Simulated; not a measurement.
Molecular dynamics of CH6Sn (part 1 of 5)

The run: molecular dynamics of CH6Sn. Method and program: RKS B3LYP/def2-SVP.

It belongs to a series of runs on one base structure; here: dynamics from the highest image of the converged band. Figures and captions count atoms from 1; the log counts them from 0 in places.

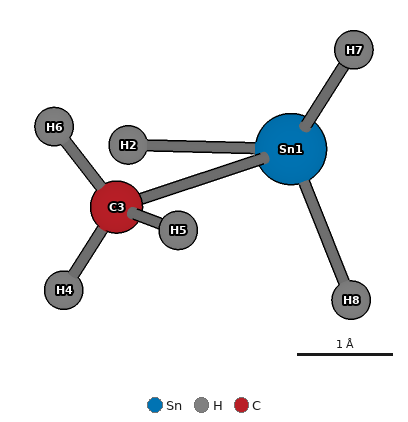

**Figure 1.** The structure as given in the input (ball-and-stick view, seen at a tilt; atoms are numbered from 1 in the order of the input). Sticks mark near contacts. Bond lengths as drawn: C–H 1.10 Å, C–Sn 2.54 Å and H–Sn 1.72 to 1.73 Å.

### Input
```yaml
crystal:
  periodic: [false, false, false]
  atoms:
    - { symbol: Sn, position_ang: [-0.372403, -0.057125, 0.455486] }
    - { symbol: H, position_ang: [0.800488, -0.194579, 1.699718] }
    - { symbol: C, position_ang: [2.168405, 0.008683, 0.486663] }
    - { symbol: H, position_ang: [2.572684, -0.975029, 0.750935] }
    - { symbol: H, position_ang: [2.315319, 0.238349, -0.574877] }
    - { symbol: H, position_ang: [2.559711, 0.806364, 1.12838] }
    - { symbol: H, position_ang: [-0.351613, 1.477166, -0.333918] }
    - { symbol: H, position_ang: [-0.256587, -1.303828, -0.731487] }
basis:
  gaussian: { orbitals: def2-SVP }
hamiltonian:
  xc: b3lyp
md:
  timestep: 0.5
  n_steps: 200
  ensemble: nve
  temperature: 300.0
  initial_velocities: maxwell_boltzmann
  seed: 4934
```

Launched with:
```bash
dft run input.yaml --threads 2 --pin off --max-ram 3072MiB --backend cpu --events-out ev --progress --plain --runs-dir out
```

### The program's output
```
Engine: dft, aarch64-unknown-linux-gnu
Functional definition: B3LYP
  parameter a0 = 0.2
  parameter ax = 0.72
  parameter ac = 0.81
  exchange = (1 - a0 - ax)*slater_x + ax*b88_x + a0*exact_x
  correlation = (1 - ac)*vwn_rpa_c + ac*lyp_c
864 factors; integrals over basis functions are off by at most 3.6e-4 eV
mean field evaluation 1: about -6956.0473 eV, gradient 5.3e1 eV
mean field evaluation 2: about -6937.3467 eV, gradient 8.2e1 eV
mean field evaluation 4: about -6964.3057 eV, gradient 6.5e0 eV
mean field evaluation 8: about -6964.5049 eV, gradient 1.2e-1 eV
mean field -6964.50494880 eV, -255.9408361575 hartree, gradient 7.3e-5 eV, S^2 0.000000; 0 other end points of the search recorded, 0 dependent functions left out
the calculation of the forces begins
reference -6964.50517936 eV, -255.9408446304 hartree; 17, 17 occupied and 53, 53 virtual orbitals, 864 factors
md step     0: t =     0.00 fs  T =   300.0 K  F+E_penalty+E_count = -6964.50494880 eV  E_kin = 0.232668 eV  conserved = -6964.27228080 eV  (24 SCF iters)
these checks for a lower state are left out or cut short: starts, cluster_reference, orbital_swaps, neighbouring_geometries, increment
864 factors; integrals over basis functions are off by at most 3.9e-4 eV
mean field evaluation 16: about -6964.4869 eV, gradient 9.4e-1 eV
mean field -6964.49861680 eV, -255.9406034608 hartree, gradient 1.5e-5 eV, S^2 0.000000; 0 other end points of the search recorded, 0 dependent functions left out
the calculation of the forces begins
reference -6964.49884753 eV, -255.9406119400 hartree; 17, 17 occupied and 53, 53 virtual orbitals, 864 factors
md step     1: t =     0.50 fs  T =   292.0 K  F+E_penalty+E_count = -6964.49861680 eV  E_kin = 0.226489 eV  conserved = -6964.27212755 eV  (28 SCF iters)
[... from here on the SCF iterations and repeated set-up lines of each step are left out, up to the last step ...]
md step     2: t =     1.00 fs  T =   270.6 K  F+E_penalty+E_count = -6964.48169071 eV  E_kin = 0.209880 eV  conserved = -6964.27181046 eV  (28 SCF iters)
md step     3: t =     1.50 fs  T =   241.9 K  F+E_penalty+E_count = -6964.45901427 eV  E_kin = 0.187577 eV  conserved = -6964.27143715 eV  (28 SCF iters)
md step     4: t =     2.00 fs  T =   213.1 K  F+E_penalty+E_count = -6964.43637709 eV  E_kin = 0.165259 eV  conserved = -6964.27111784 eV  (29 SCF iters)
md step     5: t =     2.50 fs  T =   190.6 K  F+E_penalty+E_count = -6964.41877223 eV  E_kin = 0.147836 eV  conserved = -6964.27093617 eV  (29 SCF iters)
md step     6: t =     3.00 fs  T =   178.1 K  F+E_penalty+E_count = -6964.40906321 eV  E_kin = 0.138134 eV  conserved = -6964.27092882 eV  (23 SCF iters)
md step     7: t =     3.50 fs  T =   175.8 K  F+E_penalty+E_count = -6964.40738711 eV  E_kin = 0.136307 eV  conserved = -6964.27108054 eV  (23 SCF iters)
md step     8: t =     4.00 fs  T =   180.6 K  F+E_penalty+E_count = -6964.41137817 eV  E_kin = 0.140042 eV  conserved = -6964.27133581 eV  (23 SCF iters)
md step     9: t =     4.50 fs  T =   187.5 K  F+E_penalty+E_count = -6964.41704204 eV  E_kin = 0.145424 eV  conserved = -6964.27161817 eV  (23 SCF iters)
md step    10: t =     5.00 fs  T =   191.0 K  F+E_penalty+E_count = -6964.41998440 eV  E_kin = 0.148138 eV  conserved = -6964.27184631 eV  (27 SCF iters)
md step    11: t =     5.50 fs  T =   186.7 K  F+E_penalty+E_count = -6964.41672340 eV  E_kin = 0.144777 eV  conserved = -6964.27194593 eV  (28 SCF iters)
md step    12: t =     6.00 fs  T =   172.8 K  F+E_penalty+E_count = -6964.40586686 eV  E_kin = 0.134001 eV  conserved = -6964.27186602 eV  (28 SCF iters)
md step    13: t =     6.50 fs  T =   151.2 K  F+E_penalty+E_count = -6964.38887195 eV  E_kin = 0.117266 eV  conserved = -6964.27160621 eV  (28 SCF iters)
md step    14: t =     7.00 fs  T =   127.3 K  F+E_penalty+E_count = -6964.36996871 eV  E_kin = 0.098724 eV  conserved = -6964.27124432 eV  (29 SCF iters)
md step    15: t =     7.50 fs  T =   108.2 K  F+E_penalty+E_count = -6964.35487835 eV  E_kin = 0.083948 eV  conserved = -6964.27093071 eV  (29 SCF iters)
md step    16: t =     8.00 fs  T =   100.1 K  F+E_penalty+E_count = -6964.34847567 eV  E_kin = 0.077651 eV  conserved = -6964.27082492 eV  (29 SCF iters)
md step    17: t =     8.50 fs  T =   104.9 K  F+E_penalty+E_count = -6964.35237928 eV  E_kin = 0.081380 eV  conserved = -6964.27099936 eV  (26 SCF iters)
md step    18: t =     9.00 fs  T =   119.3 K  F+E_penalty+E_count = -6964.36388270 eV  E_kin = 0.092498 eV  conserved = -6964.27138503 eV  (28 SCF iters)
md step    19: t =     9.50 fs  T =   135.6 K  F+E_penalty+E_count = -6964.37700855 eV  E_kin = 0.105200 eV  conserved = -6964.27180879 eV  (28 SCF iters)
md step    20: t =    10.00 fs  T =   145.8 K  F+E_penalty+E_count = -6964.38513754 eV  E_kin = 0.113046 eV  conserved = -6964.27209177 eV  (28 SCF iters)
md step    21: t =    10.50 fs  T =   143.9 K  F+E_penalty+E_count = -6964.38376373 eV  E_kin = 0.111631 eV  conserved = -6964.27213302 eV  (28 SCF iters)
md step    22: t =    11.00 fs  T =   129.2 K  F+E_penalty+E_count = -6964.37210164 eV  E_kin = 0.100166 eV  conserved = -6964.27193575 eV  (28 SCF iters)
md step    23: t =    11.50 fs  T =   105.1 K  F+E_penalty+E_count = -6964.35309670 eV  E_kin = 0.081511 eV  conserved = -6964.27158527 eV  (28 SCF iters)
md step    24: t =    12.00 fs  T =    78.6 K  F+E_penalty+E_count = -6964.33213610 eV  E_kin = 0.060930 eV  conserved = -6964.27120593 eV  (29 SCF iters)
md step    25: t =    12.50 fs  T =    57.0 K  F+E_penalty+E_count = -6964.31511851 eV  E_kin = 0.044203 eV  conserved = -6964.27091533 eV  (23 SCF iters)
md step    26: t =    13.00 fs  T =    46.2 K  F+E_penalty+E_count = -6964.30660314 eV  E_kin = 0.035815 eV  conserved = -6964.27078816 eV  (23 SCF iters)
md step    27: t =    13.50 fs  T =    48.7 K  F+E_penalty+E_count = -6964.30861359 eV  E_kin = 0.037774 eV  conserved = -6964.27083985 eV  (22 SCF iters)
md step    28: t =    14.00 fs  T =    63.6 K  F+E_penalty+E_count = -6964.32035880 eV  E_kin = 0.049324 eV  conserved = -6964.27103524 eV  (23 SCF iters)
md step    29: t =    14.50 fs  T =    87.0 K  F+E_penalty+E_count = -6964.33875878 eV  E_kin = 0.067447 eV  conserved = -6964.27131183 eV  (23 SCF iters)
md step    30: t =    15.00 fs  T =   113.2 K  F+E_penalty+E_count = -6964.35943087 eV  E_kin = 0.087830 eV  conserved = -6964.27160100 eV  (28 SCF iters)
md step    31: t =    15.50 fs  T =   136.6 K  F+E_penalty+E_count = -6964.37780713 eV  E_kin = 0.105970 eV  conserved = -6964.27183700 eV  (28 SCF iters)
md step    32: t =    16.00 fs  T =   152.5 K  F+E_penalty+E_count = -6964.39021466 eV  E_kin = 0.118255 eV  conserved = -6964.27195922 eV  (28 SCF iters)
md step    33: t =    16.50 fs  T =   158.5 K  F+E_penalty+E_count = -6964.39484625 eV  E_kin = 0.122925 eV  conserved = -6964.27192103 eV  (28 SCF iters)
md step    34: t =    17.00 fs  T =   155.7 K  F+E_penalty+E_count = -6964.39245561 eV  E_kin = 0.120741 eV  conserved = -6964.27171412 eV  (28 SCF iters)
md step    35: t =    17.50 fs  T =   148.3 K  F+E_penalty+E_count = -6964.38640923 eV  E_kin = 0.115012 eV  conserved = -6964.27139743 eV  (28 SCF iters)
md step    36: t =    18.00 fs  T =   142.6 K  F+E_penalty+E_count = -6964.38169568 eV  E_kin = 0.110596 eV  conserved = -6964.27110014 eV  (29 SCF iters)
md step    37: t =    18.50 fs  T =   144.3 K  F+E_penalty+E_count = -6964.38291099 eV  E_kin = 0.111940 eV  conserved = -6964.27097073 eV  (25 SCF iters)
md step    38: t =    19.00 fs  T =   155.9 K  F+E_penalty+E_count = -6964.39201549 eV  E_kin = 0.120926 eV  conserved = -6964.27108923 eV  (28 SCF iters)
md step    39: t =    19.50 fs  T =   175.0 K  F+E_penalty+E_count = -6964.40715431 eV  E_kin = 0.135746 eV  conserved = -6964.27140818 eV  (29 SCF iters)
md step    40: t =    20.00 fs  T =   195.5 K  F+E_penalty+E_count = -6964.42339008 eV  E_kin = 0.151614 eV  conserved = -6964.27177592 eV  (29 SCF iters)
md step    41: t =    20.50 fs  T =   210.1 K  F+E_penalty+E_count = -6964.43500310 eV  E_kin = 0.162979 eV  conserved = -6964.27202408 eV  (28 SCF iters)
md step    42: t =    21.00 fs  T =   214.1 K  F+E_penalty+E_count = -6964.43807005 eV  E_kin = 0.166018 eV  conserved = -6964.27205213 eV  (28 SCF iters)
md step    43: t =    21.50 fs  T =   206.5 K  F+E_penalty+E_count = -6964.43204221 eV  E_kin = 0.160180 eV  conserved = -6964.27186196 eV  (28 SCF iters)
md step    44: t =    22.00 fs  T =   191.1 K  F+E_penalty+E_count = -6964.41976361 eV  E_kin = 0.148222 eV  conserved = -6964.27154112 eV  (29 SCF iters)
md step    45: t =    22.50 fs  T =   174.0 K  F+E_penalty+E_count = -6964.40615093 eV  E_kin = 0.134935 eV  conserved = -6964.27121614 eV  (24 SCF iters)
md step    46: t =    23.00 fs  T =   161.5 K  F+E_penalty+E_count = -6964.39623782 eV  E_kin = 0.125238 eV  conserved = -6964.27100009 eV  (23 SCF iters)
md step    47: t =    23.50 fs  T =   157.9 K  F+E_penalty+E_count = -6964.39341146 eV  E_kin = 0.122461 eV  conserved = -6964.27095090 eV  (23 SCF iters)
md step    48: t =    24.00 fs  T =   164.3 K  F+E_penalty+E_count = -6964.39847854 eV  E_kin = 0.127418 eV  conserved = -6964.27106081 eV  (23 SCF iters)
md step    49: t =    24.50 fs  T =   178.5 K  F+E_penalty+E_count = -6964.40974132 eV  E_kin = 0.138465 eV  conserved = -6964.27127623 eV  (23 SCF iters)
md step    50: t =    25.00 fs  T =   196.3 K  F+E_penalty+E_count = -6964.42380489 eV  E_kin = 0.152275 eV  conserved = -6964.27152944 eV  (29 SCF iters)
md step    51: t =    25.50 fs  T =   212.6 K  F+E_penalty+E_count = -6964.43664586 eV  E_kin = 0.164885 eV  conserved = -6964.27176065 eV  (29 SCF iters)
md step    52: t =    26.00 fs  T =   222.7 K  F+E_penalty+E_count = -6964.44460310 eV  E_kin = 0.172683 eV  conserved = -6964.27192022 eV  (29 SCF iters)
md step    53: t =    26.50 fs  T =   223.4 K  F+E_penalty+E_count = -6964.44520766 eV  E_kin = 0.173242 eV  conserved = -6964.27196551 eV  (29 SCF iters)
md step    54: t =    27.00 fs  T =   214.0 K  F+E_penalty+E_count = -6964.43786834 eV  E_kin = 0.166002 eV  conserved = -6964.27186627 eV  (29 SCF iters)
md step    55: t =    27.50 fs  T =   196.9 K  F+E_penalty+E_count = -6964.42430614 eV  E_kin = 0.152679 eV  conserved = -6964.27162665 eV  (29 SCF iters)
md step    56: t =    28.00 fs  T =   176.8 K  F+E_penalty+E_count = -6964.40841044 eV  E_kin = 0.137100 eV  conserved = -6964.27131063 eV  (25 SCF iters)
md step    57: t =    28.50 fs  T =   160.1 K  F+E_penalty+E_count = -6964.39517705 eV  E_kin = 0.124137 eV  conserved = -6964.27104007 eV  (29 SCF iters)
md step    58: t =    29.00 fs  T =   152.0 K  F+E_penalty+E_count = -6964.38881257 eV  E_kin = 0.117869 eV  conserved = -6964.27094354 eV  (29 SCF iters)
md step    59: t =    29.50 fs  T =   154.4 K  F+E_penalty+E_count = -6964.39079855 eV  E_kin = 0.119722 eV  conserved = -6964.27107685 eV  (29 SCF iters)
md step    60: t =    30.00 fs  T =   164.7 K  F+E_penalty+E_count = -6964.39908173 eV  E_kin = 0.127705 eV  conserved = -6964.27137643 eV  (28 SCF iters)
md step    61: t =    30.50 fs  T =   177.1 K  F+E_penalty+E_count = -6964.40905680 eV  E_kin = 0.137368 eV  conserved = -6964.27168901 eV  (28 SCF iters)
md step    62: t =    31.00 fs  T =   185.7 K  F+E_penalty+E_count = -6964.41589726 eV  E_kin = 0.144041 eV  conserved = -6964.27185654 eV  (29 SCF iters)
md step    63: t =    31.50 fs  T =   187.2 K  F+E_penalty+E_count = -6964.41697351 eV  E_kin = 0.145177 eV  conserved = -6964.27179604 eV  (29 SCF iters)
md step    64: t =    32.00 fs  T =   182.6 K  F+E_penalty+E_count = -6964.41314639 eV  E_kin = 0.141615 eV  conserved = -6964.27153174 eV  (29 SCF iters)
md step    65: t =    32.50 fs  T =   177.0 K  F+E_penalty+E_count = -6964.40842421 eV  E_kin = 0.137250 eV  conserved = -6964.27117396 eV  (28 SCF iters)
md step    66: t =    33.00 fs  T =   177.2 K  F+E_penalty+E_count = -6964.40828987 eV  E_kin = 0.137429 eV  conserved = -6964.27086093 eV  (28 SCF iters)
md step    67: t =    33.50 fs  T =   189.4 K  F+E_penalty+E_count = -6964.41758369 eV  E_kin = 0.146892 eV  conserved = -6964.27069167 eV  (28 SCF iters)
md step    68: t =    34.00 fs  T =   217.0 K  F+E_penalty+E_count = -6964.43896325 eV  E_kin = 0.168279 eV  conserved = -6964.27068475 eV  (28 SCF iters)
md step    69: t =    34.50 fs  T =   260.2 K  F+E_penalty+E_count = -6964.47257128 eV  E_kin = 0.201786 eV  conserved = -6964.27078532 eV  (28 SCF iters)
md step    70: t =    35.00 fs  T =   317.1 K  F+E_penalty+E_count = -6964.51683616 eV  E_kin = 0.245930 eV  conserved = -6964.27090638 eV  (28 SCF iters)
md step    71: t =    35.50 fs  T =   385.3 K  F+E_penalty+E_count = -6964.56980207 eV  E_kin = 0.298831 eV  conserved = -6964.27097119 eV  (28 SCF iters)
md step    72: t =    36.00 fs  T =   463.4 K  F+E_penalty+E_count = -6964.63035696 eV  E_kin = 0.359425 eV  conserved = -6964.27093166 eV  (28 SCF iters)
md step    73: t =    36.50 fs  T =   552.3 K  F+E_penalty+E_count = -6964.69906634 eV  E_kin = 0.428304 eV  conserved = -6964.27076258 eV  (28 SCF iters)
md step    74: t =    37.00 fs  T =   655.2 K  F+E_penalty+E_count = -6964.77864392 eV  E_kin = 0.508185 eV  conserved = -6964.27045942 eV  (26 SCF iters)
md step    75: t =    37.50 fs  T =   778.8 K  F+E_penalty+E_count = -6964.87407980 eV  E_kin = 0.604020 eV  conserved = -6964.27005958 eV  (27 SCF iters)
md step    76: t =    38.00 fs  T =   931.5 K  F+E_penalty+E_count = -6964.99210848 eV  E_kin = 0.722407 eV  conserved = -6964.26970139 eV  (26 SCF iters)
md step    77: t =    38.50 fs  T =  1121.1 K  F+E_penalty+E_count = -6965.13918753 eV  E_kin = 0.869474 eV  conserved = -6964.26971360 eV  (24 SCF iters)
md step    78: t =    39.00 fs  T =  1348.8 K  F+E_penalty+E_count = -6965.31677027 eV  E_kin = 1.046066 eV  conserved = -6964.27070429 eV  (26 SCF iters)
md step    79: t =    39.50 fs  T =  1597.9 K  F+E_penalty+E_count = -6965.51279560 eV  E_kin = 1.239232 eV  conserved = -6964.27356395 eV  (26 SCF iters)
md step    80: t =    40.00 fs  T =  1818.9 K  F+E_penalty+E_count = -6965.68982874 eV  E_kin = 1.410652 eV  conserved = -6964.27917634 eV  (27 SCF iters)
md step    81: t =    40.50 fs  T =  1918.7 K  F+E_penalty+E_count = -6965.77529461 eV  E_kin = 1.488051 eV  conserved = -6964.28724382 eV  (27 SCF iters)
md step    82: t =    41.00 fs  T =  1778.5 K  F+E_penalty+E_count = -6965.67278151 eV  E_kin = 1.379326 eV  conserved = -6964.29345542 eV  (26 SCF iters)
md step    83: t =    41.50 fs  T =  1348.9 K  F+E_penalty+E_count = -6965.33370975 eV  E_kin = 1.046191 eV  conserved = -6964.28751886 eV  (27 SCF iters)
md step    84: t =    42.00 fs  T =   815.8 K  F+E_penalty+E_count = -6964.89776673 eV  E_kin = 0.632715 eV  conserved = -6964.26505132 eV  (27 SCF iters)
md step    85: t =    42.50 fs  T =   596.0 K  F+E_penalty+E_count = -6964.71283387 eV  E_kin = 0.462225 eV  conserved = -6964.25060898 eV  (27 SCF iters)
md step    86: t =    43.00 fs  T =   921.6 K  F+E_penalty+E_count = -6964.98146611 eV  E_kin = 0.714732 eV  conserved = -6964.26673363 eV  (27 SCF iters)
md step    87: t =    43.50 fs  T =  1532.0 K  F+E_penalty+E_count = -6965.47679375 eV  E_kin = 1.188155 eV  conserved = -6964.28863841 eV  (25 SCF iters)
md step    88: t =    44.00 fs  T =  2014.7 K  F+E_penalty+E_count = -6965.85614450 eV  E_kin = 1.562498 eV  conserved = -6964.29364610 eV  (25 SCF iters)
md step    89: t =    44.50 fs  T =  2199.8 K  F+E_penalty+E_count = -6965.99344981 eV  E_kin = 1.706077 eV  conserved = -6964.28737328 eV  (25 SCF iters)
md step    90: t =    45.00 fs  T =  2141.7 K  F+E_penalty+E_count = -6965.94076134 eV  E_kin = 1.660988 eV  conserved = -6964.27977366 eV  (26 SCF iters)
md step    91: t =    45.50 fs  T =  1954.6 K  F+E_penalty+E_count = -6965.79053868 eV  E_kin = 1.515937 eV  conserved = -6964.27460154 eV  (24 SCF iters)
md step    92: t =    46.00 fs  T =  1727.2 K  F+E_penalty+E_count = -6965.61142726 eV  E_kin = 1.339550 eV  conserved = -6964.27187745 eV  (24 SCF iters)
md step    93: t =    46.50 fs  T =  1508.8 K  F+E_penalty+E_count = -6965.44089636 eV  E_kin = 1.170185 eV  conserved = -6964.27071180 eV  (24 SCF iters)
md step    94: t =    47.00 fs  T =  1321.4 K  F+E_penalty+E_count = -6965.29515427 eV  E_kin = 1.024809 eV  conserved = -6964.27034562 eV  (25 SCF iters)
md step    95: t =    47.50 fs  T =  1171.9 K  F+E_penalty+E_count = -6965.17917815 eV  E_kin = 0.908866 eV  conserved = -6964.27031247 eV  (26 SCF iters)
md step    96: t =    48.00 fs  T =  1061.0 K  F+E_penalty+E_count = -6965.09320511 eV  E_kin = 0.822836 eV  conserved = -6964.27036914 eV  (28 SCF iters)
md step    97: t =    48.50 fs  T =   987.4 K  F+E_penalty+E_count = -6965.03620433 eV  E_kin = 0.765799 eV  conserved = -6964.27040526 eV  (28 SCF iters)
md step    98: t =    49.00 fs  T =   950.4 K  F+E_penalty+E_count = -6965.00746900 eV  E_kin = 0.737085 eV  conserved = -6964.27038364 eV  (28 SCF iters)
md step    99: t =    49.50 fs  T =   950.1 K  F+E_penalty+E_count = -6965.00716325 eV  E_kin = 0.736859 eV  conserved = -6964.27030410 eV  (28 SCF iters)
md step   100: t =    50.00 fs  T =   987.9 K  F+E_penalty+E_count = -6965.03632910 eV  E_kin = 0.766144 eV  conserved = -6964.27018490 eV  (28 SCF iters)
md step   101: t =    50.50 fs  T =  1065.8 K  F+E_penalty+E_count = -6965.09663396 eV  E_kin = 0.826581 eV  conserved = -6964.27005258 eV  (27 SCF iters)
md step   102: t =    51.00 fs  T =  1186.3 K  F+E_penalty+E_count = -6965.19000598 eV  E_kin = 0.920064 eV  conserved = -6964.26994156 eV  (27 SCF iters)
md step   103: t =    51.50 fs  T =  1351.6 K  F+E_penalty+E_count = -6965.31816430 eV  E_kin = 1.048256 eV  conserved = -6964.26990791 eV  (27 SCF iters)
md step   104: t =    52.00 fs  T =  1562.5 K  F+E_penalty+E_count = -6965.48184139 eV  E_kin = 1.211778 eV  conserved = -6964.27006321 eV  (27 SCF iters)
md step   105: t =    52.50 fs  T =  1816.2 K  F+E_penalty+E_count = -6965.67919040 eV  E_kin = 1.408553 eV  conserved = -6964.27063733 eV  (26 SCF iters)
md step   106: t =    53.00 fs  T =  2102.3 K  F+E_penalty+E_count = -6965.90250942 eV  E_kin = 1.630454 eV  conserved = -6964.27205548 eV  (27 SCF iters)
md step   107: t =    53.50 fs  T =  2394.8 K  F+E_penalty+E_count = -6966.13228433 eV  E_kin = 1.857306 eV  conserved = -6964.27497842 eV  (26 SCF iters)
md step   108: t =    54.00 fs  T =  2641.2 K  F+E_penalty+E_count = -6966.32845805 eV  E_kin = 2.048372 eV  conserved = -6964.28008558 eV  (26 SCF iters)
md step   109: t =    54.50 fs  T =  2754.5 K  F+E_penalty+E_count = -6966.42326704 eV  E_kin = 2.136264 eV  conserved = -6964.28700263 eV  (26 SCF iters)
md step   110: t =    55.00 fs  T =  2631.5 K  F+E_penalty+E_count = -6966.33266202 eV  E_kin = 2.040891 eV  conserved = -6964.29177057 eV  (26 SCF iters)
md step   111: t =    55.50 fs  T =  2236.8 K  F+E_penalty+E_count = -6966.02032924 eV  E_kin = 1.734772 eV  conserved = -6964.28555734 eV  (26 SCF iters)
md step   112: t =    56.00 fs  T =  1740.9 K  F+E_penalty+E_count = -6965.61570861 eV  E_kin = 1.350199 eV  conserved = -6964.26550995 eV  (26 SCF iters)
md step   113: t =    56.50 fs  T =  1505.8 K  F+E_penalty+E_count = -6965.42069718 eV  E_kin = 1.167856 eV  conserved = -6964.25284128 eV  (26 SCF iters)
```

Cost: the B3LYP/def2-SVP dynamics run behind this (8 atoms in its input) took 4.6 min on 2 threads of Arm Neoverse V1, with a peak memory of 0.13 GiB. The host was shared, so the time is rough. The program was a development build.
